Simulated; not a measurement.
# States layer by layer in Ba/Cu(111)

The density of states of Ba/Cu(111), projected onto the atoms of each layer (RPBE, 7 × 7 k-points in the plane). Symbols along the top name the layers, the dashed line is the Fermi level. The brightest or darkest 1 % of values share one colour.

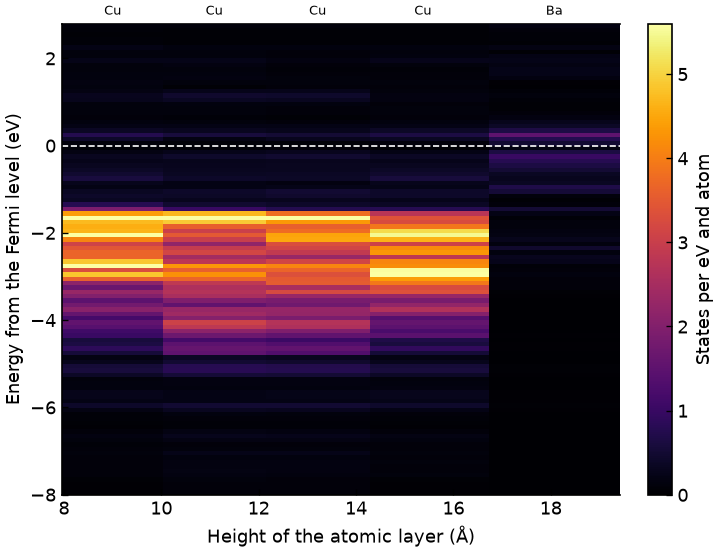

Within 1 eV of the Fermi level the Ba layer at 18.1 Å (one atom a cell, where full layers have four) has the most states, 0.49 per eV and atom, and the Cu layers at 11.1 and 13.2 Å the fewest, 0.24. There is one Ba atom to 22.6 Å² of surface. Ba sits on the upper face alone, in fcc hollows; whether it would rather sit elsewhere isn't told here. The lower face is bare. Only some of the empty bands were computed, so the map stops below the last of them and may lack states near its top.

The run (relaxation of atoms and DOS, RPBE, BaCu16, 17 atoms, k-mesh 7×7×1, cutoff 420 eV) took 6.1 min on 4 threads of Arm Neoverse V2, shared host.
